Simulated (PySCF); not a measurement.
**C3H3O (SMILES C=[C]C=O): CASSCF(7,6)/6-31+G(d,p) (density fitting with cc-pvdz-jkfit, spherical functions)**

Aim: the vertical ionisation energy of C3H3O at CASSCF(7,6)/6-31+G** (density fitting with cc-pvdz-jkfit, spherical functions), from 2 runs. 

The results are computed with PySCF 2.14.0.

4 further runs of the same task are left out: 1 that didn't finish, 3 set aside as unsound or not needed.

## 1. The structure to begin with

The species is C3H3O (7 atoms), meant as a doublet with charge 0. As SMILES, `C=[C]C=O`. The coordinates come from a GFN2-xTB relaxation.

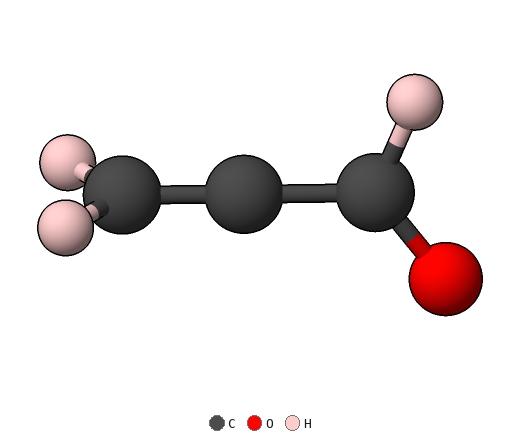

The structure, seen from a chosen angle (carbon dark grey, oxygen red, hydrogen pink).

## 2. The energy at CASSCF(7,6)/6-31+G(d,p) (density fitting with cc-pvdz-jkfit, spherical functions)

The input, run.py:

```python
from pyscf import gto, mcscf

system = gto.M(
    atom=[
    ('C', (-0.715690, 1.091920, -0.207730)),
    ('C', (-0.030320, 0.028570, -0.008150)),
    ('C', (0.718390, -1.112100, 0.209440)),
    ('O', (0.303060, -2.267730, 0.172220)),
    ('H', (-0.833700, 1.537480, -1.188320)),
    ('H', (-1.225200, 1.620210, 0.589180)),
    ('H', (1.783450, -0.898350, 0.433370)),
],
    charge=0,
    basis='6-31+g**',
    verbose=4,
    spin=1,
    max_memory=1860,
)

mf = system.ROHF()
mf = mf.density_fit(auxbasis='cc-pvdz-jkfit')
mf.kernel()

cas = mcscf.CASSCF(mf, 6, 7)
cas.fix_spin_(ss=0.75)
cas.natorb = True
cas.kernel()
e_tot = cas.e_tot
print('E(%s) = %.9f' % ('CASSCF', e_tot))
```

Launch:

```console
$ OMP_NUM_THREADS=1 python run.py
```

Standard output:

```text
PySCF version 2.14.0

[INPUT] num. atoms = 7
[INPUT] num. electrons = 29
[INPUT] charge = 0
[INPUT] spin (= nelec alpha-beta = 2S) = 1
[INPUT] symmetry False subgroup None
[INPUT] Mole.unit = angstrom
[INPUT] Symbol           X                Y                Z      unit          X                Y                Z       unit  Magmom
[INPUT]  1 C     -0.715690000000   1.091920000000  -0.207730000000 AA   -1.352458090090   2.063429749935  -0.392552807856 Bohr   0.0
[INPUT]  2 C     -0.030320000000   0.028570000000  -0.008150000000 AA   -0.057296496097   0.053989475379  -0.015401267915 Bohr   0.0
[INPUT]  3 C      0.718390000000  -1.112100000000   0.209440000000 AA    1.357560350626  -2.101564423129   0.395784239529 Bohr   0.0
[INPUT]  4 O      0.303060000000  -2.267730000000   0.172220000000 AA    0.572700399311  -4.285388624460   0.325448633173 Bohr   0.0
[INPUT]  5 H     -0.833700000000   1.537480000000  -1.188320000000 AA   -1.575464670050   2.905416121996  -2.245599348343 Bohr   0.0
[INPUT]  6 H     -1.225200000000   1.620210000000   0.589180000000 AA   -2.315292447817   3.061753164282   1.113388838071 Bohr   0.0
[INPUT]  7 H      1.783450000000  -0.898350000000   0.433370000000 AA    3.370232056856  -1.697635464003   0.818950610603 Bohr   0.0

nuclear repulsion = 95.4182621312798
number of shells = 41
number of NR pGTOs = 145
number of NR cGTOs = 87
basis = 6-31+g**
ecp = {}

******** <class 'pyscf.df.df_jk.DFROHF'> ********
method = DFROHF
initial guess = minao
damping factor = 0
level_shift factor = 0
DIIS = <class 'pyscf.scf.diis.CDIIS'>
diis_start_cycle = 1
diis_space = 8
diis_damp = 0
SCF conv_tol = 1e-09
SCF conv_tol_grad = None
SCF max_cycles = 50
direct_scf = False
num. doubly occ = 14  num. singly occ = 1
Set gradient conv threshold to 3.16228e-05
******** <class 'pyscf.df.df.DF'> ********
auxbasis = cc-pvdz-jkfit
init E= -190.851478804177
  HOMO = -0.17151823675093  LUMO = 0.0461117075232456  gap/eV = 5.92201
cycle= 1 E= -189.960370013943  delta_E= 0.891  |g|= 0.712  |ddm|= 2.83
  HOMO = -0.215324252716603  LUMO = 0.0403594322910812  gap/eV = 6.95751
cycle= 2 E= -189.992437537643  delta_E= -0.0321  |g|= 0.722  |ddm|= 2.19
  HOMO = -0.187293755379579  LUMO = 0.0637978923844149  gap/eV = 6.83255
cycle= 3 E= -190.106525064017  delta_E= -0.114  |g|= 0.0809  |ddm|= 0.799
  HOMO = -0.172260857384965  LUMO = 0.0682314967030022  gap/eV = 6.54413
cycle= 4 E= -190.110105749929  delta_E= -0.00358  |g|= 0.0379  |ddm|= 0.356
  HOMO = -0.169014307845799  LUMO = 0.0690469753145377  gap/eV = 6.47798
cycle= 5 E= -190.110960365736  delta_E= -0.000855  |g|= 0.013  |ddm|= 0.0802
  HOMO = -0.170174513768089  LUMO = 0.0692120145882495  gap/eV = 6.51404
cycle= 6 E= -190.111363295263  delta_E= -0.000403  |g|= 0.00786  |ddm|= 0.0493
  HOMO = -0.167666336022427  LUMO = 0.0694464712662053  gap/eV = 6.45217
cycle= 7 E= -190.111498206966  delta_E= -0.000135  |g|= 0.00293  |ddm|= 0.0304
  HOMO = -0.167558542270258  LUMO = 0.0696785520184697  gap/eV = 6.45555
cycle= 8 E= -190.111523343423  delta_E= -2.51e-05  |g|= 0.00133  |ddm|= 0.0174
  HOMO = -0.167378826126967  LUMO = 0.0696845740279843  gap/eV = 6.45082
cycle= 9 E= -190.111525695004  delta_E= -2.35e-06  |g|= 0.000664  |ddm|= 0.00421
  HOMO = -0.16741154025121  LUMO = 0.0697093631596228  gap/eV = 6.45239
cycle= 10 E= -190.111526155566  delta_E= -4.61e-07  |g|= 0.000239  |ddm|= 0.00224
  HOMO = -0.167454852115951  LUMO = 0.0696993709909353  gap/eV = 6.45330
cycle= 11 E= -190.11152620431  delta_E= -4.87e-08  |g|= 3.93e-05  |ddm|= 0.00111
  HOMO = -0.167443600084124  LUMO = 0.0696990995576252  gap/eV = 6.45298
cycle= 12 E= -190.111526205879  delta_E= -1.57e-09  |g|= 3.01e-05  |ddm|= 0.000173
  HOMO = -0.167446138013702  LUMO = 0.0696983627061076  gap/eV = 6.45303
cycle= 13 E= -190.111526206256  delta_E= -3.78e-10  |g|= 3.95e-06  |ddm|= 0.000138
  HOMO = -0.167446515092533  LUMO = 0.0696981397318543  gap/eV = 6.45303
Extra cycle  E= -190.111526206265  delta_E= -8.75e-12  |g|= 1.91e-06  |ddm|= 1.09e-05
converged SCF energy = -190.111526206265

******** <class 'pyscf.mcscf.df.DFCASSCF'> ********
CAS (4e+3e, 6o), ncore = 11, nvir = 70
max_cycle_macro = 50
max_cycle_micro = 4
conv_tol = 1e-07
conv_tol_grad = None
orbital rotation max_stepsize = 0.02
orbital rotation threshold for CI restart = 0.01
augmented hessian ah_max_cycle = 30
augmented hessian ah_conv_tol = 1e-12
augmented hessian ah_linear dependence = 1e-14
augmented hessian ah_level shift = 1e-08
augmented hessian ah_start_tol = 2.5
augmented hessian ah_start_cycle = 3
augmented hessian ah_grad_trust_region = 3
kf_trust_region = 3
kf_interval = 4
ci_response_space = 4
ci_grad_trust_region = 3
with_dep4 0
natorb = True
canonicalization = True
sorting_mo_energy = False
ao2mo_level = 2
internal_rotation = False
******** <class 'pyscf.fci.addons.SpinPenaltyFCISolver'> ********
max. cycles = 50
conv_tol = 1e-08
davidson only = True
linear dependence = 1e-12
level shift = 0.001
max iter space = 12
nroots = 1
pspace_size = 400
spin = None
DFCASCI/DFCASSCF: density fitting for JK matrix and 2e integral transformation
CASCI E = -190.111755447965  S^2 = 0.7500000
Set conv_tol_grad to 0.000316228
macro iter   1 ( 21 JK    4 micro), CASSCF E = -190.120783692493  dE = -9.02824453e-03  S^2 = 0.7500000
               |grad[o]|=0.00137  |grad[c]|=0.0241  |ddm|=0.019  |maxRot[o]|=0.285
macro iter   2 ( 21 JK    4 micro), CASSCF E = -190.138596349988  dE = -1.78126575e-02  S^2 = 0.7500000
               |grad[o]|=0.0205  |grad[c]|=0.0234  |ddm|=0.0572  |maxRot[o]|=0.301
macro iter   3 ( 21 JK    4 micro), CASSCF E = -190.139578092512  dE = -9.81742525e-04  S^2 = 0.7500000
               |grad[o]|=0.0151  |grad[c]|=0.0188  |ddm|=0.017  |maxRot[o]|=0.249
macro iter   4 ( 21 JK    4 micro), CASSCF E = -190.141168444729  dE = -1.59035222e-03  S^2 = 0.7500000
               |grad[o]|=0.00908  |grad[c]|=0.00518  |ddm|=0.0367  |maxRot[o]|=0.313
macro iter   5 ( 21 JK    4 micro), CASSCF E = -190.143566570718  dE = -2.39812599e-03  S^2 = 0.7500000
               |grad[o]|=0.00783  |grad[c]|=0.0127  |ddm|=0.0214  |maxRot[o]|=0.248
macro iter   6 ( 21 JK    4 micro), CASSCF E = -190.149794510908  dE = -6.22794019e-03  S^2 = 0.7500000
               |grad[o]|=0.0135  |grad[c]|=0.0392  |ddm|=0.0658  |maxRot[o]|=0.264
macro iter   7 ( 21 JK    4 micro), CASSCF E = -190.160432222685  dE = -1.06377118e-02  S^2 = 0.7500000
               |grad[o]|=0.0248  |grad[c]|=0.0481  |ddm|=0.0146  |maxRot[o]|=0.249
macro iter   8 ( 21 JK    4 micro), CASSCF E = -190.163913220539  dE = -3.48099785e-03  S^2 = 0.7500000
               |grad[o]|=0.0187  |grad[c]|=0.0116  |ddm|=0.0151  |maxRot[o]|=0.136
macro iter   9 ( 21 JK    4 micro), CASSCF E = -190.164971717782  dE = -1.05849724e-03  S^2 = 0.7500000
               |grad[o]|=0.0118  |grad[c]|=0.0287  |ddm|=0.0488  |maxRot[o]|=0.159
macro iter  10 ( 21 JK    4 micro), CASSCF E = -190.165710220784  dE = -7.38503002e-04  S^2 = 0.7500000
               |grad[o]|=0.0114  |grad[c]|=0.00797  |ddm|=0.00916  |maxRot[o]|=0.0512
macro iter  11 ( 12 JK    3 micro), CASSCF E = -190.166110195136  dE = -3.99974352e-04  S^2 = 0.7500000
               |grad[o]|=0.00769  |grad[c]|=0.00386  |ddm|=0.0049  |maxRot[o]|=0.0701
macro iter  12 ( 12 JK    3 micro), CASSCF E = -190.166344345135  dE = -2.34149999e-04  S^2 = 0.7500000
               |grad[o]|=0.00669  |grad[c]|=0.00214  |ddm|=0.00174  |maxRot[o]|=0.0464
macro iter  13 ( 12 JK    3 micro), CASSCF E = -190.166518174491  dE = -1.73829356e-04  S^2 = 0.7500000
               |grad[o]|=0.0057  |grad[c]|=0.00106  |ddm|=0.000846  |maxRot[o]|=0.0328
macro iter  14 ( 21 JK    4 micro), CASSCF E = -190.166807863571  dE = -2.89689080e-04  S^2 = 0.7500000
               |grad[o]|=0.00484  |grad[c]|=0.00412  |ddm|=0.00661  |maxRot[o]|=0.104
macro iter  15 ( 12 JK    3 micro), CASSCF E = -190.166997839351  dE = -1.89975781e-04  S^2 = 0.7500000
               |grad[o]|=0.00411  |grad[c]|=0.00602  |ddm|=0.00497  |maxRot[o]|=0.0827
macro iter  16 ( 21 JK    4 micro), CASSCF E = -190.167063950741  dE = -6.61113890e-05  S^2 = 0.7500000
               |grad[o]|=0.00337  |grad[c]|=0.00395  |ddm|=0.0063  |maxRot[o]|=0.021
macro iter  17 ( 21 JK    4 micro), CASSCF E = -190.167072862809  dE = -8.91206830e-06  S^2 = 0.7500000
               |grad[o]|=0.00265  |grad[c]|=0.00361  |ddm|=0.00615  |maxRot[o]|=0.0741
macro iter  18 ( 12 JK    3 micro), CASSCF E = -190.167135874859  dE = -6.30120506e-05  S^2 = 0.7500000
               |grad[o]|=0.00249  |grad[c]|=0.00316  |ddm|=0.00307  |maxRot[o]|=0.063
macro iter  19 ( 21 JK    4 micro), CASSCF E = -190.167153916745  dE = -1.80418857e-05  S^2 = 0.7500000
               |grad[o]|=0.00224  |grad[c]|=0.00366  |ddm|=0.00592  |maxRot[o]|=0.00994
macro iter  20 ( 21 JK    4 micro), CASSCF E = -190.167158628794  dE = -4.71204928e-06  S^2 = 0.7500000
               |grad[o]|=0.00192  |grad[c]|=0.00357  |ddm|=0.00586  |maxRot[o]|=0.0325
macro iter  21 ( 21 JK    4 micro), CASSCF E = -190.167203983378  dE = -4.53545835e-05  S^2 = 0.7500000
               |grad[o]|=0.00181  |grad[c]|=0.00327  |ddm|=0.00611  |maxRot[o]|=0.0988
macro iter  22 ( 12 JK    3 micro), CASSCF E = -190.167265113061  dE = -6.11296831e-05  S^2 = 0.7500000
               |grad[o]|=0.00183  |grad[c]|=0.00472  |ddm|=0.00447  |maxRot[o]|=0.0797
macro iter  23 ( 21 JK    4 micro), CASSCF E = -190.167268362799  dE = -3.24973780e-06  S^2 = 0.7500000
               |grad[o]|=0.00164  |grad[c]|=0.0034  |ddm|=0.00572  |maxRot[o]|=0.011
macro iter  24 ( 21 JK    4 micro), CASSCF E = -190.167266699692  dE =  1.66310659e-06  S^2 = 0.7500000
               |grad[o]|=0.00145  |grad[c]|=0.00335  |ddm|=0.00564  |maxRot[o]|=0.0266
macro iter  25 ( 17 JK    4 micro), CASSCF E = -190.167319612240  dE = -5.29125481e-05  S^2 = 0.7500000
               |grad[o]|=0.0014  |grad[c]|=0.00157  |ddm|=0.00157  |maxRot[o]|=0.0279
macro iter  26 ( 12 JK    3 micro), CASSCF E = -190.167328171600  dE = -8.55935954e-06  S^2 = 0.7500000
               |grad[o]|=0.00122  |grad[c]|=0.000207  |ddm|=0.000252  |maxRot[o]|=0.0137
macro iter  27 ( 21 JK    4 micro), CASSCF E = -190.167328473572  dE = -3.01971710e-07  S^2 = 0.7500000
               |grad[o]|=0.00114  |grad[c]|=0.00198  |ddm|=0.00324  |maxRot[o]|=0.0117
macro iter  28 ( 21 JK    4 micro), CASSCF E = -190.167324992552  dE =  3.48102003e-06  S^2 = 0.7500000
               |grad[o]|=0.0011  |grad[c]|=0.00249  |ddm|=0.00423  |maxRot[o]|=0.0271
macro iter  29 ( 17 JK    4 micro), CASSCF E = -190.167376842462  dE = -5.18499107e-05  S^2 = 0.7500000
               |grad[o]|=0.00113  |grad[c]|=0.00122  |ddm|=0.00156  |maxRot[o]|=0.0308
macro iter  30 ( 21 JK    4 micro), CASSCF E = -190.167372940087  dE =  3.90237560e-06  S^2 = 0.7500000
               |grad[o]|=0.000975  |grad[c]|=0.00114  |ddm|=0.00172  |maxRot[o]|=0.0335
macro iter  31 ( 19 JK    4 micro), CASSCF E = -190.167433791247  dE = -6.08511608e-05  S^2 = 0.7500000
               |grad[o]|=0.000978  |grad[c]|=0.000745  |ddm|=0.00189  |maxRot[o]|=0.0403
macro iter  32 ( 11 JK    3 micro), CASSCF E = -190.167466887373  dE = -3.30961257e-05  S^2 = 0.7500000
               |grad[o]|=0.000789  |grad[c]|=0.00031  |ddm|=0.00126  |maxRot[o]|=0.0268
macro iter  33 ( 21 JK    4 micro), CASSCF E = -190.167464575623  dE =  2.31174968e-06  S^2 = 0.7500000
               |grad[o]|=0.000672  |grad[c]|=0.00126  |ddm|=0.0022  |maxRot[o]|=0.0237
macro iter  34 ( 23 JK    4 micro), CASSCF E = -190.167503302682  dE = -3.87270589e-05  S^2 = 0.7500000
               |grad[o]|=0.000686  |grad[c]|=0.000754  |ddm|=0.000989  |maxRot[o]|=0.0375
macro iter  35 ( 21 JK    4 micro), CASSCF E = -190.167504638020  dE = -1.33533783e-06  S^2 = 0.7500000
               |grad[o]|=0.000551  |grad[c]|=0.00071  |ddm|=0.00114  |maxRot[o]|=0.0453
macro iter  36 (  7 JK    2 micro), CASSCF E = -190.167539624855  dE = -3.49868347e-05  S^2 = 0.7500000
               |grad[o]|=0.000563  |grad[c]|=0.000185  |ddm|=0.0019  |maxRot[o]|=0.046
macro iter  37 (  6 JK    2 micro), CASSCF E = -190.167556540233  dE = -1.69153780e-05  S^2 = 0.7500000
               |grad[o]|=0.000348  |grad[c]|=0.000218  |ddm|=0.00147  |maxRot[o]|=0.0405
macro iter  38 (  4 JK    1 micro), CASSCF E = -190.167560251500  dE = -3.71126703e-06  S^2 = 0.7500000
               |grad[o]|=0.00019  |grad[c]|=0.000693  |ddm|=0.00061  |maxRot[o]|=0.0261
macro iter  39 (  4 JK    1 micro), CASSCF E = -190.167560378668  dE = -1.27168079e-07  S^2 = 0.7500000
               |grad[o]|=7.68e-05  |grad[c]|=0.000239  |ddm|=6.6e-05  |maxRot[o]|=0.00357
macro iter  40 (  3 JK    1 micro), CASSCF E = -190.167560409521  dE = -3.08529593e-08  S^2 = 0.7500000
               |grad[o]|=3.08e-05  |grad[c]|=0.000126  |ddm|=2.71e-05  |maxRot[o]|=0.00191
1-step CASSCF converged in  40 macro (678 JK 139 micro) steps
CASSCF canonicalization
Natural occ [1.99642157 1.98377779 1.92975915 1.0033821  0.06995926 0.01670011]
Natural orbital (expansion on meta-Lowdin AOs) in CAS space
               #1        #2        #3        #4        #5
0 C 1s           0.00010   0.00230  -0.00005  -0.00000   0.00000
0 C 2s           0.00072  -0.31762  -0.00193   0.00004   0.00268
0 C 3s          -0.00005   0.03839   0.00190   0.00000   0.00109
0 C 4s          -0.00005  -0.01259   0.00042  -0.00001   0.00035
0 C 2px         -0.15146  -0.32656   0.58164   0.01161   0.57612
0 C 2py          0.03228   0.51598   0.39224  -0.00248   0.38434
0 C 2pz          0.68692  -0.09599   0.10981  -0.05320   0.10898
0 C 3px          0.00915   0.03178   0.01479   0.00136  -0.01925
0 C 3py         -0.00194  -0.04828   0.00895  -0.00026  -0.01230
0 C 3pz         -0.04147   0.00925   0.00284  -0.00633  -0.00366
0 C 4px          0.00322  -0.00674   0.00057   0.00017   0.00136
0 C 4py         -0.00065   0.01113   0.00008  -0.00002   0.00059
0 C 4pz         -0.01471  -0.00199   0.00012  -0.00082   0.00027
0 C 3dxy        -0.00473   0.02413  -0.01023   0.00463  -0.00450
0 C 3dyz         0.01879   0.00761  -0.00104  -0.01833  -0.00053
0 C 3dz^2       -0.00600   0.02122   0.00083   0.00614   0.00017
0 C 3dxz        -0.01100  -0.00716   0.00625   0.01147   0.00245
0 C 3dx2-y2      0.00170   0.01120   0.02631  -0.00184   0.00968
1 C 1s           0.00014   0.00006   0.00008  -0.00000   0.00008
1 C 2s           0.00095  -0.45822   0.00574  -0.00023  -0.00543
1 C 3s          -0.00008   0.04489   0.00366  -0.00005  -0.00128
1 C 4s          -0.00001  -0.01464  -0.00148   0.00002   0.00305
1 C 2px         -0.05936   0.28707   0.56739  -0.17809  -0.57133
1 C 2py          0.01168  -0.44299   0.38885   0.03730  -0.38896
1 C 2pz          0.27281   0.08330   0.10687   0.80990  -0.10761
1 C 3px          0.00874  -0.02504   0.00737  -0.01378   0.03459
1 C 3py         -0.00178   0.03730   0.00665   0.00291   0.02310
1 C 3pz         -0.03995  -0.00720   0.00132   0.06257   0.00654
1 C 4px          0.00143   0.00940  -0.00209   0.00403  -0.00427
1 C 4py         -0.00035  -0.01463   0.00433  -0.00085  -0.00492
1 C 4pz         -0.00633   0.00275  -0.00066  -0.01838  -0.00071
1 C 3dxy        -0.00081   0.01896   0.01135   0.00387  -0.00808
1 C 3dyz         0.00303   0.00582   0.00143  -0.01434  -0.00121
1 C 3dz^2       -0.00101   0.01508  -0.00178   0.00682   0.00212
1 C 3dxz        -0.00182  -0.00494  -0.00475   0.01402   0.00169
1 C 3dx2-y2      0.00027   0.00892  -0.02123  -0.00260   0.00944
2 C 1s           0.00000   0.00043  -0.00006   0.00000   0.00011
2 C 2s           0.00060   0.01666  -0.01663   0.00007   0.02734
2 C 3s          -0.00006   0.00204  -0.00304  -0.00001   0.00275
2 C 4s           0.00002   0.02115  -0.00051  -0.00001  -0.00196
2 C 2px         -0.04334  -0.01519   0.02016  -0.05554   0.00950
2 C 2py          0.00996   0.01768   0.03895   0.01182  -0.01815
2 C 2pz          0.19347  -0.00423   0.00268   0.25264   0.00290
2 C 3px          0.00258  -0.00206  -0.01213  -0.00118   0.02046
2 C 3py         -0.00064   0.00278  -0.00198   0.00022   0.01737
2 C 3pz         -0.01133  -0.00056  -0.00258   0.00545   0.00370
2 C 4px          0.00218  -0.01425  -0.00114   0.00006   0.00097
2 C 4py         -0.00044   0.01975   0.00252  -0.00002   0.00358
2 C 4pz         -0.00996  -0.00404  -0.00037  -0.00027   0.00004
2 C 3dxy         0.00091  -0.00092   0.00674  -0.01165  -0.00660
2 C 3dyz        -0.00617  -0.00011   0.00086   0.05037  -0.00076
2 C 3dz^2       -0.00226   0.00089  -0.00187  -0.00830   0.00219
2 C 3dxz        -0.00689  -0.00021  -0.00211  -0.01002   0.00218
2 C 3dx2-y2      0.00183   0.00041  -0.01092   0.00008   0.01183
3 O 1s           0.00000  -0.00016  -0.00007   0.00000   0.00008
3 O 2s          -0.00004  -0.00598   0.03228  -0.00003  -0.02522
3 O 3s          -0.00000   0.00127   0.00340  -0.00001  -0.00319
3 O 4s          -0.00002   0.00247  -0.00132  -0.00000  -0.00654
3 O 2px         -0.04667   0.00705  -0.00950   0.08457   0.01285
3 O 2py          0.00979  -0.01511   0.04280  -0.01809  -0.07402
3 O 2pz          0.21392   0.00223  -0.00419  -0.38485   0.00636
3 O 3px          0.00063   0.00611  -0.00715   0.01105   0.01002
3 O 3py         -0.00017  -0.00059   0.00217  -0.00236  -0.00711
3 O 3pz         -0.00239   0.00138  -0.00169  -0.05027   0.00254
3 O 4px          0.00213  -0.00490  -0.00158  -0.00495   0.00337
3 O 4py         -0.00047   0.00456  -0.00295   0.00105  -0.00026
3 O 4pz         -0.00980  -0.00128  -0.00021   0.02255   0.00076
3 O 3dxy        -0.00231  -0.00007   0.00131   0.00274   0.00100
3 O 3dyz         0.01138  -0.00005   0.00025  -0.01449   0.00041
3 O 3dz^2        0.00057   0.00025   0.00029  -0.00227   0.00112
3 O 3dxz         0.00384  -0.00036  -0.00048  -0.00875  -0.00007
3 O 3dx2-y2     -0.00138  -0.00115  -0.00129   0.00266   0.00187
4 H 1s          -0.40593   0.05818  -0.00164   0.19132  -0.00039
4 H 2s           0.03769   0.00572   0.00013   0.00862   0.00049
4 H 2px         -0.00160   0.00304   0.00532  -0.00043   0.00355
4 H 2py          0.00607  -0.00407   0.00373  -0.00160   0.00232
4 H 2pz         -0.01438  -0.00052   0.00092   0.00819   0.00054
5 H 1s           0.40694   0.05788  -0.00168  -0.19124  -0.00042
5 H 2s          -0.03780   0.00571   0.00014  -0.00860   0.00050
5 H 2px          0.00739   0.00245   0.00528  -0.00303   0.00351
5 H 2py         -0.00731  -0.00394   0.00374   0.00234   0.00235
5 H 2pz         -0.01180   0.00212   0.00107   0.00743   0.00080
6 H 1s          -0.00031  -0.02073  -0.05923   0.00002   0.08821
6 H 2s          -0.00002  -0.00499  -0.00761  -0.00000   0.00436
6 H 2px         -0.00005  -0.00067   0.00119  -0.00051  -0.00319
6 H 2py         -0.00000  -0.00059   0.00355   0.00010   0.00012
6 H 2pz          0.00033  -0.00012   0.00010   0.00231  -0.00071
               #6
0 C 1s          -0.00086
0 C 2s           0.48709
0 C 3s           0.03236
0 C 4s           0.00185
0 C 2px          0.26312
0 C 2py         -0.41416
0 C 2pz          0.07736
0 C 3px         -0.02635
0 C 3py          0.04737
0 C 3pz         -0.00794
0 C 4px         -0.01368
0 C 4py          0.02039
0 C 4pz         -0.00393
0 C 3dxy        -0.00200
0 C 3dyz        -0.00511
0 C 3dz^2       -0.05221
0 C 3dxz         0.02028
0 C 3dx2-y2     -0.00369
1 C 1s           0.00045
1 C 2s          -0.60090
1 C 3s          -0.00189
1 C 4s           0.00534
1 C 2px          0.19232
1 C 2py         -0.28597
1 C 2pz          0.05515
1 C 3px         -0.01290
1 C 3py          0.02057
1 C 3pz         -0.00364
1 C 4px         -0.01003
1 C 4py          0.01691
1 C 4pz         -0.00300
1 C 3dxy        -0.03020
1 C 3dyz        -0.00628
1 C 3dz^2        0.01145
1 C 3dxz        -0.00592
1 C 3dx2-y2     -0.01253
2 C 1s          -0.00001
2 C 2s           0.06206
2 C 3s          -0.01855
2 C 4s           0.00559
2 C 2px         -0.06131
2 C 2py          0.07724
2 C 2pz         -0.01698
2 C 3px          0.00973
2 C 3py         -0.01470
2 C 3pz          0.00289
2 C 4px         -0.00623
2 C 4py          0.01002
2 C 4pz         -0.00182
2 C 3dxy        -0.01767
2 C 3dyz        -0.00495
2 C 3dz^2       -0.00893
2 C 3dxz         0.00295
2 C 3dx2-y2     -0.00659
3 O 1s          -0.00007
3 O 2s          -0.00359
3 O 3s          -0.00210
3 O 4s          -0.00574
3 O 2px          0.03225
3 O 2py         -0.03270
3 O 2pz          0.00861
3 O 3px          0.01517
3 O 3py         -0.00771
3 O 3pz          0.00370
3 O 4px         -0.00554
3 O 4py         -0.00196
3 O 4pz         -0.00111
3 O 3dxy         0.00237
3 O 3dyz         0.00058
3 O 3dz^2       -0.00022
3 O 3dxz         0.00028
3 O 3dx2-y2      0.00139
4 H 1s          -0.02452
4 H 2s           0.02876
4 H 2px         -0.00525
4 H 2py          0.01009
4 H 2pz         -0.00735
5 H 1s          -0.02491
5 H 2s           0.02883
5 H 2px         -0.00767
5 H 2py          0.01061
5 H 2pz          0.00361
6 H 1s          -0.04325
6 H 2s          -0.00731
6 H 2px          0.00165
6 H 2py         -0.00392
6 H 2pz          0.00054
<CAS-nat-orb|mo-hf>  12     11       0.99153052
<CAS-nat-orb|mo-hf>  13     6       -0.65381496
<CAS-nat-orb|mo-hf>  13     9       -0.56752413
<CAS-nat-orb|mo-hf>  14     14       0.97804764
<CAS-nat-orb|mo-hf>  15     15       0.99955104
<CAS-nat-orb|mo-hf>  16     27      -0.54632426
<CAS-nat-orb|mo-hf>  17     37      -0.56125802
CASSCF energy = -190.167560409521
CASCI E = -190.167560409521  E(CI) = -13.1957039734779  S^2 = 0.7500000
E(CASSCF) = -190.167560410
```

It took 2.8 min on 1 thread of Arm Neoverse V1, shared host; peak memory 0.2 GiB.

(Continued in part 2 of 2.)
